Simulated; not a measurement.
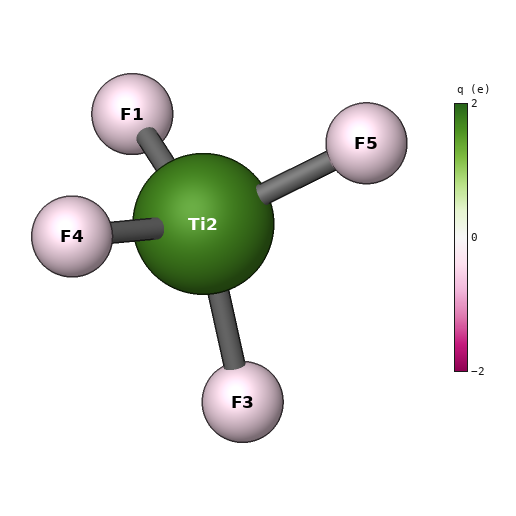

Atoms are coloured by their Mulliken charges. The species is neutral and a spin singlet. The computed structure is the end point of a PBE0-D4/def2-TZVP optimisation. No frequency run is at hand to confirm it as a minimum. Properties computed with RKS PBE0-D4/def2-TZVP.

List the Mulliken charges.

```csv
atom,value (e)
F1,−0.42
Ti2,1.67
F3,−0.42
F4,−0.42
F5,−0.42
```

Mulliken values depend strongly on the basis set and can even reverse the polarity of a bond.

The PBE0-D4/def2-TZVP relaxation behind this (5 atoms in its input) needed 5 s (wall time) on one NVIDIA H100 GPU, with 2 threads of AMD EPYC 7R13. The host and GPU were shared, and the program was a development build.
